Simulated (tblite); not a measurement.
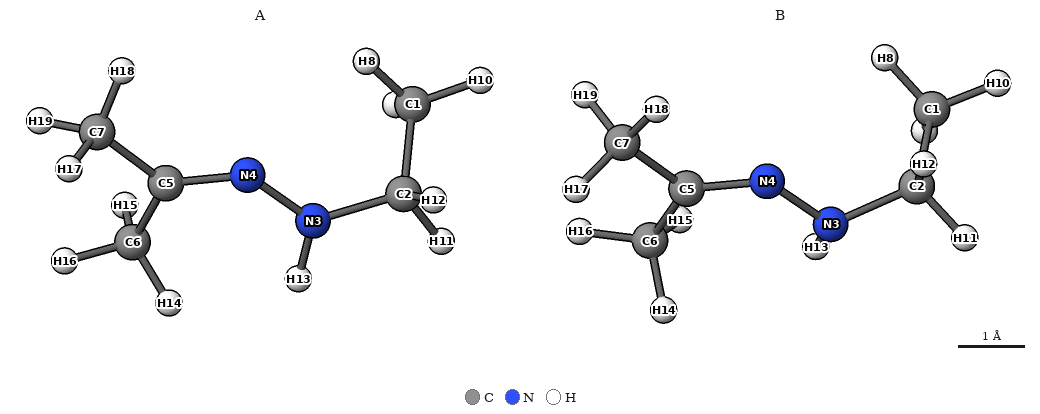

Two geometries of C₅H₁₂N₂, drawn at one scale. One is the start of a relaxation, the other its converged end. The picture is a ball-and-stick view, seen at a tilt.

The calculation used GFN2-xTB geometry optimisation, gas phase (tblite 0.8.0). 

Which one is relaxed?

Structure B is the relaxed one. After 104 geometry steps the energy has fallen by 0.642 eV. An H atom moves most after the best rigid fit: 0.85 Å. Largest moves by element: H 0.85 Å, C 0.26 Å, N 0.11 Å. Among the contacts that change: H–N 1.056 → 1.020 Å, C–H 1.128 → 1.092 Å, N–N 1.378 → 1.349 Å, C–C 1.502 → 1.530 Å. Bond angles that change, for instance: C–N–N 124.0° → 114.8°, C–C–H 104.1° → 110.5°, H–C–H 112.4° → 107.9°. Groups turn about C–C by about 35°, C–C by about 30°. The run took 0.42 s on 1 thread of Intel(R) Xeon(R) 6975P-C (shared host).
